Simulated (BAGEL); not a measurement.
**RI-MP2/6-31+G(d) (density fitting with svp-jkfit, cc-pvdz-ri for correlation, spherical functions) run of S2O (Disulfur monoxide)**

What is the energy change on altering one bond length of S2O (Disulfur monoxide) at RI-MP2/6-31+G* (density fitting with svp-jkfit, cc-pvdz-ri for correlation, spherical functions)? 

The calculation is run with BAGEL 1.2.2.

2 further runs of the same task are left out: 2 set aside as unsound or not needed.

## 1. Starting point

S2O has 3 atoms, charge 0, and is taken as a singlet. As SMILES, `O=S=S`. Geometry: relaxed at GFN2-xTB.

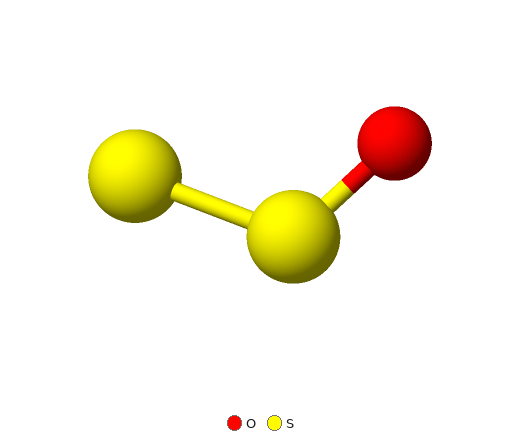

The structure, seen from a chosen angle (oxygen red, sulfur yellow).

## 2. Energy and gradient at RI-MP2/6-31+G(d) (density fitting with svp-jkfit, cc-pvdz-ri for correlation, spherical functions)

Contents of job.json:

```json
{ "bagel": [

{
  "title": "molecule",
  "basis": "6-31+gs.json",
  "df_basis": "svp-jkfit",
  "angstrom": true,
  "finite_nucleus": true,
  "geometry": [
    { "atom": "O", "xyz": [    0.431370,    1.195520,    0.483120 ] },
    { "atom": "S", "xyz": [    0.559470,   -0.210460,    0.159300 ] },
    { "atom": "S", "xyz": [   -0.990830,   -0.985060,   -0.642420 ] }
  ]
},
{
  "title": "force",
  "method": [
    {
      "title": "mp2",
      "ncore": 11,
      "aux_basis": "cc-pvdz-ri"
    }
  ]
}

]}
```

The basis set 6-31+G* is read from a file made from the Basis Set Exchange's data (not shown).

On the command line:

```bash
$ BAGEL_NUM_THREADS=1 BAGEL job.json > job.out
```

Log:

```text
* using 1 threads per process

  ===============================================================
  ===============================================================

  *** Geometry ***

  { "atom" : "O", "xyz" : [      0.815171,      2.259205,      0.912964 ] },
  { "atom" : "S", "xyz" : [      1.057245,     -0.397712,      0.301033 ] },
  { "atom" : "S", "xyz" : [     -1.872397,     -1.861494,     -1.213998 ] },

  Number of auxiliary basis functions:      333

  Since a DF basis is specified, we compute 2- and 3-index integrals:
    o Being stored without compression. Storage requirement is 0.010 GB

  Number of basis functions:       62
  Number of electrons      :       40

    * METHOD: MOLECULE                             0.11

  The gradients will be computed analytically.

  *** RHF ***

  === Nuclear Repulsion ===
   141.5896580253

      * DIIS with orbital gradients will be used.

  === RHF iteration (6-31+gs.json) ===
      0       -869.58718267          0.02704541           0.03
      1       -869.54728164          0.03191510           0.02
      2       -869.80346978          0.00247002           0.02
      3       -869.80596392          0.00157201           0.02
      4       -869.80722931          0.00028213           0.02
      5       -869.80733854          0.00011849           0.03
      6       -869.80736740          0.00006208           0.03
      7       -869.80737595          0.00003113           0.02
      8       -869.80737772          0.00002424           0.02
      9       -869.80737857          0.00000758           0.02
     10       -869.80737869          0.00000246           0.03
     11       -869.80737870          0.00000094           0.02
     12       -869.80737870          0.00000050           0.02
     13       -869.80737870          0.00000022           0.02
     14       -869.80737870          0.00000012           0.02
     15       -869.80737870          0.00000007           0.02
     16       -869.80737870          0.00000003           0.02
     17       -869.80737870          0.00000002           0.02
     18       -869.80737870          0.00000000           0.02
    * SCF iteration converged.

    * Permanent dipole moment:
           (   -0.446704,     0.685989,     0.010247) a.u.

  === DF-MP2 calculation ===

    * freezing 11 orbitals
  Number of auxiliary basis functions:      208

  Since a DF basis is specified, we compute 2- and 3-index integrals:
    o Being stored without compression. Storage requirement is 0.006 GB

  Number of basis functions:       62
  Number of electrons      :       40

      MP2 correlation energy:   -0.4563487753

    * Permanent dipole moment: MP2 unrelaxed
           (   -0.401993,     0.642352,     0.015861) a.u.

  === Z-vector iteration ===

      0     0.00117293322995           0.01
      1     0.00037867411205           0.01
      2     0.00015257561891           0.01
      3     0.00007555236860           0.01
      4     0.00002829345084           0.01
      5     0.00001405856209           0.01
      6     0.00000667236314           0.01
      7     0.00000184768847           0.01
      8     0.00000055405113           0.01
      9     0.00000013292479           0.01
     10     0.00000002333723           0.01
     11     0.00000000467466           0.01

    * Permanent dipole moment: MP2 relaxed
           (   -0.247369,     0.581253,     0.059110) a.u.

  * Nuclear energy gradient

    o Atom   0
        x         -0.0009066010
        y         -0.0676572578
        z         -0.0183081130
    o Atom   1
        x         -0.0009615806
        y          0.0603033825
        z          0.0156326024
    o Atom   2
        x          0.0018681816
        y          0.0073538753
        z          0.0026755106

    * METHOD: FORCE                                1.99

  ===============================================================
```

It took 2.3 s on 1 thread of Intel Xeon Platinum 8488C (Sapphire Rapids), shared host; peak memory 0.14 GiB.

## 3. The distorted shape at the same level

Contents of mp2.json:

```json
{ "bagel": [

{
  "title": "molecule",
  "basis": "6-31+gs.json",
  "df_basis": "svp-jkfit",
  "angstrom": true,
  "finite_nucleus": true,
  "geometry": [
    { "atom": "O", "xyz": [    0.276299,    1.118040,    0.402927 ] },
    { "atom": "S", "xyz": [    0.404399,   -0.287940,    0.079107 ] },
    { "atom": "S", "xyz": [   -0.990830,   -0.985060,   -0.642420 ] }
  ]
},
{
  "title": "force",
  "method": [
    {
      "title": "mp2",
      "ncore": 11,
      "aux_basis": "cc-pvdz-ri"
    }
  ]
}

]}
```

The basis set 6-31+G* is read from a file made from the Basis Set Exchange's data (not shown).

On the command line:

```bash
$ BAGEL_NUM_THREADS=1 BAGEL mp2.json > mp2.out
```

Log:

```text
* using 1 threads per process

  ===============================================================
  ===============================================================

  *** Geometry ***

  { "atom" : "O", "xyz" : [      0.522129,      2.112789,      0.761422 ] },
  { "atom" : "S", "xyz" : [      0.764203,     -0.544128,      0.149491 ] },
  { "atom" : "S", "xyz" : [     -1.872397,     -1.861494,     -1.213998 ] },

  Number of auxiliary basis functions:      333

  Since a DF basis is specified, we compute 2- and 3-index integrals:
    o Being stored without compression. Storage requirement is 0.010 GB

  Number of basis functions:       62
  Number of electrons      :       40

    * METHOD: MOLECULE                             0.10

  The gradients will be computed analytically.

  *** RHF ***

  === Nuclear Repulsion ===
   150.9752766647

      * DIIS with orbital gradients will be used.

  === RHF iteration (6-31+gs.json) ===
      0       -869.55600089          0.02746041           0.03
      1       -869.51451927          0.03269621           0.03
      2       -869.78622134          0.00193927           0.03
      3       -869.78817545          0.00102696           0.02
      4       -869.78868228          0.00022991           0.02
      5       -869.78873091          0.00007039           0.02
      6       -869.78873678          0.00002430           0.02
      7       -869.78873749          0.00000888           0.02
      8       -869.78873756          0.00000674           0.02
      9       -869.78873758          0.00000257           0.02
     10       -869.78873760          0.00000124           0.02
     11       -869.78873760          0.00000074           0.02
     12       -869.78873760          0.00000016           0.02
     13       -869.78873760          0.00000007           0.02
     14       -869.78873760          0.00000003           0.02
     15       -869.78873760          0.00000001           0.02
     16       -869.78873760          0.00000001           0.02
    * SCF iteration converged.

    * Permanent dipole moment:
           (   -0.189325,     0.925378,     0.172746) a.u.

  === DF-MP2 calculation ===

    * freezing 11 orbitals
  Number of auxiliary basis functions:      208

  Since a DF basis is specified, we compute 2- and 3-index integrals:
    o Being stored without compression. Storage requirement is 0.006 GB

  Number of basis functions:       62
  Number of electrons      :       40

      MP2 correlation energy:   -0.4455026564

    * Permanent dipole moment: MP2 unrelaxed
           (   -0.169017,     0.872873,     0.166623) a.u.

  === Z-vector iteration ===

      0     0.00109996836409           0.01
      1     0.00031064692758           0.01
      2     0.00012460892943           0.01
      3     0.00005275191304           0.01
      4     0.00002279375396           0.01
      5     0.00000898534739           0.01
      6     0.00000348979399           0.01
      7     0.00000077935656           0.01
      8     0.00000019974891           0.01
      9     0.00000005457410           0.01
     10     0.00000001165944           0.01
     11     0.00000000299752           0.01

    * Permanent dipole moment: MP2 relaxed
           (   -0.109446,     0.732133,     0.152186) a.u.

  * Nuclear energy gradient

    o Atom   0
        x         -0.0055349640
        y         -0.0708387763
        z         -0.0209267696
    o Atom   1
        x         -0.1396416462
        y         -0.0137873780
        z         -0.0573616931
    o Atom   2
        x          0.1451766103
        y          0.0846261543
        z          0.0782884628

    * METHOD: FORCE                                1.94

  ===============================================================
```

Wall time 2.3 s (1 thread of Intel Xeon Platinum 8488C (Sapphire Rapids), shared host); peak memory 0.14 GiB.

## 4. Results

Level: RI-MP2/6-31+G* (density fitting with svp-jkfit, cc-pvdz-ri for correlation, spherical functions), 11 core orbitals frozen.

| quantity | value |
| --- | --- |
| first shape: total energy | -870.26373 Eh |
| first shape: dipole moment (of the density that the program reports) | 1.61 D |
| first shape: correlation energy (11 core orbitals frozen) | -456.3 mEh |
| first shape: largest force on an atom | 3.605 eV/Å |
| distorted shape: total energy | -870.23424 Eh |
| distorted shape: dipole moment (of the density that the program reports) | 1.92 D |
| distorted shape: correlation energy (11 core orbitals frozen) | -445.5 mEh |
| distorted shape: largest force on an atom | 9.533 eV/Å |
| energy change with the S2–S3 bond shortened from 1.909 to 1.718 Å | 0.802 eV |

**Reading.** With the S2–S3 bond shortened from 1.909 to 1.718 Å the energy rises by 0.80 eV (77.4 kJ/mol). The first shape isn't relaxed at this level, so the change isn't measured from a minimum. The largest force (first shape) is 3.60 eV/Å: the shape isn't a stationary point for this species at this level.
